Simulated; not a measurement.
# Tl3NiC (element-swapped structure): how the settings move a single-point run

Question: which choices in the input matter for Tl3NiC (element-swapped structure)?

Computed with an electronic-structure code (reference: DFT PBE, plane waves, PAW, scalar-relativistic, no spin polarisation, unless a step's input says otherwise).

1 further run of the same task is left out (set aside as unsound or not needed).

## Step 1: The structure to begin with

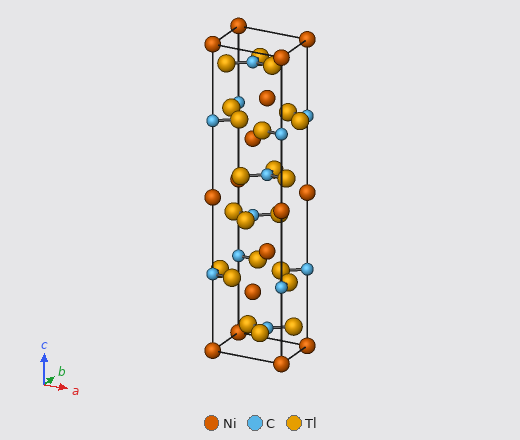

The starting structure, seen slightly off an axis (nickel orange, carbon blue, thallium amber). Atoms on the faces are drawn again on the opposite ones. The cell drawn here is the conventional one.

Structure file:

```cif
data_structure
_symmetry_space_group_name_H-M 'R-3c:H'
_symmetry_Int_Tables_number 167
_cell_length_a 6.3792
_cell_length_b 6.3792
_cell_length_c 20.3825
_cell_angle_alpha 90.000
_cell_angle_beta 90.000
_cell_angle_gamma 120.000
_cell_volume 718.33
loop_
_atom_site_label
_atom_site_type_symbol
_atom_site_symmetry_multiplicity
_atom_site_Wyckoff_symbol
_atom_site_fract_x
_atom_site_fract_y
_atom_site_fract_z
_atom_site_occupancy
Ni1 Ni 6 b 0.00000 0.00000 0.50000 1
C1 C 6 a 0.33333 0.66667 0.41667 1
Tl1 Tl 18 e 0.05343 0.38677 0.41667 1
```

## Step 2: The reference run

input.yaml reads:

```yaml
crystal:
  lattice:
    - [6.379229, 0.0, 0.0]
    - [-3.189614, 5.524575, 0.0]
    - [-3.189614, 1.84152, 6.794168]
  atoms:
    - { symbol: Ni, position: [0.0, 0.0, 0.0] }
    - { symbol: Ni, position: [0.5, 0.5, 0.5] }
    - { symbol: C, position: [0.25, 0.75, 0.75] }
    - { symbol: C, position: [0.75, 0.25, 0.25] }
    - { symbol: Tl, position: [0.9701, 0.4701, 0.75] }
    - { symbol: Tl, position: [0.5299, 0.75, 0.75] }
    - { symbol: Tl, position: [0.25, 0.0299, 0.75] }
    - { symbol: Tl, position: [0.0299, 0.5299, 0.25] }
    - { symbol: Tl, position: [0.4701, 0.25, 0.25] }
    - { symbol: Tl, position: [0.75, 0.9701, 0.25] }
  symmetry: { tolerance: 0.0003 }
kpoints:
  mp_grid: { grid: [4, 4, 4], shift: [0, 0, 0] }
magnetization:
  spin_polarized: false
scf:
  occupations: { method: fermi_dirac }
hamiltonian:
  pseudopotentials: { kind: paw }
  xc: pbe
basis:
  ecutwfc: 420
output:
  forces: true
  stress: true
  eigenvalues: true
```

Launch:

```sh
$ dft run input.yaml --threads 1 --pin off --max-ram 2560MiB --backend cpu --events-out ev --progress --plain --runs-dir out
```

What it wrote, shortened:

```text
Warning: RAYON_NUM_THREADS=1 ignored (pool sized by the plan → 1); use --threads N
[...]
Pseudopotentials: kind: paw
Pseudopotential: Ni, paw, valence charge 18, recommended cutoff 420 eV (normal), Ni.paw
Pseudopotential: C, paw, valence charge 4, recommended cutoff 420 eV (normal), C.paw
Pseudopotential: Tl, paw, valence charge 13, recommended cutoff 420 eV (normal), Tl.paw
Functional definition: PBE
[...]
Crystal: 10 atoms, lattice volume = 239.444 Å³
Basis set: ecut = 420 eV, 4661 PW (Γ), exchange–correlation on 90×90×108 points (8 copies of the dense FFT grid, shifted against one another)
Bands: 74, of which v1, the nominal top of the filled ones, is band 61 counted from 1 (60 counted from 0)
Symmetry: 12 space group operations
Space group: R-3c (ITA 167), of the structure as read, at distance tolerance 1.9e-3 Å
k-points: 13 of 64
[...]
SCF iter   1: F=—  HF=-80824.921871 eV  |F-HF|=—  |Δ(HF+E_count)|=         —  Δρ=8.11e-3  dr2=1.52e-1  ethr=1.77e-3  ⟨swp⟩=6.8  Hψ=4140  notcnv=0  defer=9
[...]
SCF iter   8: F=-80824.907120 eV  HF=-80824.907120 eV  |F-HF|=2.59e-8  |Δ(HF+E_count)|=   3.27e-8  Δρ=3.99e-6  dr2=2.77e-8  ethr=8.20e-11  ⟨swp⟩=9.0  Hψ=4374  notcnv=0
[...]
SCF converged after 8 iterations
Free energy (F): -80824.907120 eV
[...]
E sigma→0 (E₀):  -80824.822976 eV
Entropy (-TS):   -0.168287 eV (-16.829 meV/atom)
Fermi energy:    8.902489 eV
[...]
--- Forces (eV/Å), atoms counted from 1 ---
  atom   1  Ni     0.00000000    -0.00000000     0.00000000
  atom   2  Ni    -0.00000000    -0.00000000     0.00000000
  atom   3  C     -0.00000000     0.00000000     0.00000000
  atom   4  C      0.00000000    -0.00000000    -0.00000000
  atom   5  Tl    -5.83427283   -10.10525592    -0.00000358
  atom   6  Tl    11.66854475    -0.00000053    -0.00000029
  atom   7  Tl    -5.83427192    10.10525645     0.00000386
  atom   8  Tl     5.83427283    10.10525592     0.00000358
[...]
--- Stress (GPa, compression-positive) ---
       35.625010       0.000000      -0.000001
        0.000000      35.625010       0.000015
       -0.000001       0.000015      -3.860924
  P = ⅓ Tr σ = 22.4630 GPa (224.630 kbar)
--- Band table (eV; the first three rows and the last of 13) ---
[...]
```

Run time: 16 s. Hardware: 1 thread of Arm Neoverse V1, shared host; peak memory 0.57 GiB.

## Step 3: Changing settings: occupations.method gaussian, occupations.width 0.01, ecutrho_ratio 9

input.yaml, as its differences from that of step 2:

```diff
@@ -22,3 +22,3 @@
 scf:
-  occupations: { method: fermi_dirac }
+  occupations: { method: gaussian, width: 0.01 }
 hamiltonian:
@@ -28,2 +28,3 @@
   ecutwfc: 420
+  ecutrho_ratio: 9
 output:
@@ -32 +33,5 @@
   eigenvalues: true
+  write_density: true
+  write_potential: true
+  elf: true
+  volumetric_format: npy
```

Launch:

```sh
$ dft run input.yaml --threads 1 --pin off --max-ram 2560MiB --backend cpu --events-out ev --progress --plain --runs-dir out
```

What it wrote, shortened:

```text
Warning: RAYON_NUM_THREADS=1 ignored (pool sized by the plan → 1); use --threads N
[...]
[... 5 set-up lines as earlier in the session ...]
[...]
Crystal: 10 atoms, lattice volume = 239.444 Å³
Basis set: ecut = 420 eV, 4661 PW (Γ), exchange–correlation on 128×128×160 points (8 copies of the dense FFT grid, shifted against one another)
Bands: 74, of which v1, the nominal top of the filled ones, is band 61 counted from 1 (60 counted from 0)
[... 2 set-up lines as earlier in the session ...]
k-points: 13 of 64
[...]
SCF converged after 10 iterations
Free energy (F): -80824.822413 eV
[...]
E sigma→0 (E₀):  -80824.822056 eV
Entropy (-TS):   -0.000713 eV (-0.071 meV/atom)
Fermi energy:    8.940589 eV
[...]
--- Forces (eV/Å), atoms counted from 1 ---
  atom   1  Ni     0.00000000     0.00000000     0.00000000
  atom   2  Ni     0.00000000     0.00000000     0.00000000
  atom   3  C     -0.00000000    -0.00000000     0.00000000
  atom   4  C      0.00000000     0.00000000    -0.00000000
  atom   5  Tl    -5.83453629   -10.10571224    -0.00000358
  atom   6  Tl    11.66907167    -0.00000053    -0.00000029
  atom   7  Tl    -5.83453538    10.10571277     0.00000386
  atom   8  Tl     5.83453629    10.10571224     0.00000358
[...]
--- Stress (GPa, compression-positive) ---
       35.565828       0.000000      -0.000001
        0.000000      35.565828       0.000015
       -0.000001       0.000015      -3.905833
  P = ⅓ Tr σ = 22.4086 GPa (224.086 kbar)
--- Band table (eV; the first three rows and the last of 13) ---
[...]
```

Wall time 26 s (1 thread of Arm Neoverse V1, shared host); peak memory 0.78 GiB.

Changing the smearing and numerical grids leaves the energy as it was (+0.1 meV/atom).

## Step 4: Changed: occupations.method gaussian, occupations.width 0.005

input.yaml, as its differences from that of step 2:

```diff
@@ -22,3 +22,3 @@
 scf:
-  occupations: { method: fermi_dirac }
+  occupations: { method: gaussian, width: 0.005 }
 hamiltonian:
@@ -32 +32,5 @@
   eigenvalues: true
+  write_density: true
+  write_potential: true
+  elf: true
+  volumetric_format: npy
```

Launch:

```sh
$ dft run input.yaml --threads 1 --pin off --max-ram 2560MiB --backend cpu --events-out ev --progress --plain --runs-dir out
```

What it wrote, shortened:

```text
Warning: RAYON_NUM_THREADS=1 ignored (pool sized by the plan → 1); use --threads N
[...]
[... 5 set-up lines as earlier in the session ...]
[...]
Crystal: 10 atoms, lattice volume = 239.444 Å³
Basis set: ecut = 420 eV, 4661 PW (Γ), exchange–correlation on 90×90×108 points (8 copies of the dense FFT grid, shifted against one another)
Bands: 74, of which v1, the nominal top of the filled ones, is band 61 counted from 1 (60 counted from 0)
[... 2 set-up lines as earlier in the session ...]
k-points: 13 of 64
[...]
SCF converged after 12 iterations
Free energy (F): -80824.822066 eV
[...]
E sigma→0 (E₀):  -80824.821909 eV
Entropy (-TS):   -0.000313 eV (-0.031 meV/atom)
Fermi energy:    8.944603 eV
[...]
--- Forces (eV/Å), atoms counted from 1 ---
  atom   1  Ni     0.00000000    -0.00000000     0.00000000
  atom   2  Ni    -0.00000000     0.00000000     0.00000000
  atom   3  C     -0.00000000    -0.00000000     0.00000000
  atom   4  C      0.00000000     0.00000000    -0.00000000
  atom   5  Tl    -5.83454830   -10.10573304    -0.00000358
  atom   6  Tl    11.66909569    -0.00000053    -0.00000029
  atom   7  Tl    -5.83454739    10.10573357     0.00000386
  atom   8  Tl     5.83454830    10.10573304     0.00000358
[...]
--- Stress (GPa, compression-positive) ---
       35.550329       0.000000      -0.000001
        0.000000      35.550329       0.000015
       -0.000001       0.000015      -3.898699
  P = ⅓ Tr σ = 22.4007 GPa (224.007 kbar)
--- Band table (eV; the first three rows and the last of 13) ---
[...]
```

It took 23 s on 1 thread of Arm Neoverse V1, shared host; peak memory 0.56 GiB.

Changing the smearing leaves the energy as it was (+0.1 meV/atom).

## Step 5: Variant: mp_grid.grid [3, 3, 3], mp_grid.shift [0.5, 0.5, 0.5], chi_scale 0.1

input.yaml, as its differences from that of step 2:

```diff
@@ -18,3 +18,3 @@
 kpoints:
-  mp_grid: { grid: [4, 4, 4], shift: [0, 0, 0] }
+  mp_grid: { grid: [3, 3, 3], shift: [0.5, 0.5, 0.5] }
 magnetization:
@@ -23,2 +23,3 @@
   occupations: { method: fermi_dirac }
+  initial_density: { chi_scale: 0.1 }
 hamiltonian:
@@ -32 +33,5 @@
   eigenvalues: true
+  write_density: true
+  write_potential: true
+  elf: true
+  volumetric_format: npy
```

Launch:

```sh
$ dft run input.yaml --threads 1 --pin off --max-ram 2560MiB --backend cpu --events-out ev --progress --plain --runs-dir out
```

What it wrote, shortened:

```text
Warning: crystal.symmetry: narrowed to the stabiliser of the k-point mesh — unitary ops 12 → 4; excluded 8 operations that carry a point of the 3×3×3 mesh (shift [0.5, 0.5, 0.5]) off the mesh (the run samples exactly the mesh kpoints.mp_grid names, as under crystal.symmetry.detect: false, [...]
Warning: RAYON_NUM_THREADS=1 ignored (pool sized by the plan → 1); use --threads N
[...]
[... 5 set-up lines as earlier in the session ...]
[...]
Crystal: 10 atoms, lattice volume = 239.444 Å³
Basis set: ecut = 420 eV, 4661 PW (Γ), exchange–correlation on 90×90×108 points (8 copies of the dense FFT grid, shifted against one another)
Bands: 74, of which v1, the nominal top of the filled ones, is band 61 counted from 1 (60 counted from 0)
Symmetry: 4 space group operations
[...]
SCF iter  12: F=-80824.898033 eV  HF=-80824.898033 eV  |F-HF|=9.94e-9  |Δ(HF+E_count)|=   1.24e-7  Δρ=2.34e-6  dr2=1.53e-8  ethr=8.20e-11  ⟨swp⟩=16.1  Hψ=5563  notcnv=0
[...]
SCF converged after 12 iterations
Free energy (F): -80824.898033 eV
[...]
E sigma→0 (E₀):  -80824.817026 eV
Entropy (-TS):   -0.162013 eV (-16.201 meV/atom)
Fermi energy:    8.901674 eV
[...]
--- Forces (eV/Å), atoms counted from 1 ---
  atom   1  Ni     0.00000000     0.00000000    -0.00000000
  atom   2  Ni     0.00000000     0.00000000     0.00000000
  atom   3  C     -0.01644604    -0.02848537    -0.00000001
  atom   4  C      0.01644604     0.02848537     0.00000001
  atom   5  Tl    -5.84416838   -10.12239551    -0.00000358
  atom   6  Tl    11.66444076     0.02026455    -0.01928676
  atom   7  Tl    -5.81466986    10.11183480     0.01929035
  atom   8  Tl     5.84416838    10.12239551     0.00000358
[...]
--- Stress (GPa, compression-positive) ---
       35.590395      -0.000156       0.064102
       -0.000156      35.590215      -0.036995
        0.064102      -0.036995      -3.814887
  P = ⅓ Tr σ = 22.4552 GPa (224.552 kbar)
--- Band table (eV; the first three rows and the last of 10) ---
[...]
```

Wall time 20 s (1 thread of Arm Neoverse V1, shared host); peak memory 0.53 GiB.

Changing the k-point mesh and start moves the energy by +0.9 meV/atom. Sampling errors of the energy have no fixed sign.

## Step 6: Comparison

```tsv
run	ending	energy change	pressure (GPa)	gap (eV)	force (eV/Å)	cycles	time
reference	converged	0	22.5	0.00	11.67	8	16 s
1: occupations.method gaussian, occupations.width 0.01, ecutrho_ratio 9	converged	+0.1 meV/atom (σ→0)	22.4	0.00	11.67	10	26 s
2: occupations.method gaussian, occupations.width 0.005	converged	+0.1 meV/atom (σ→0)	22.4	0.00	11.67	12	23 s
3: mp_grid.grid [3, 3, 3], mp_grid.shift [0.5, 0.5, 0.5], chi_scale 0.1	converged	+0.9 meV/atom	22.5	0.00	11.69	12	20 s
```

Times don't compare one to one where runs were asked for different outputs or read a saved state (see the inputs); cycles may leave out searches for a lower state.

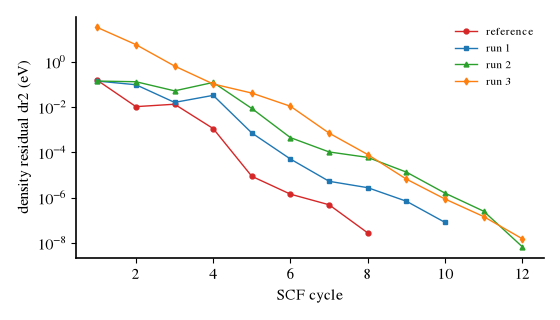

Residual by cycle in the longest SCF loop of each run; runs are numbered as in the table.

**Reading.** The structure is not at rest: the sound run finds 22 GPa, so these are no properties of the relaxed crystal. The reference leaves spin out although Ni can carry a moment, so its state need not be the lowest.

The reference is no final answer either: the structure is made up and not relaxed.
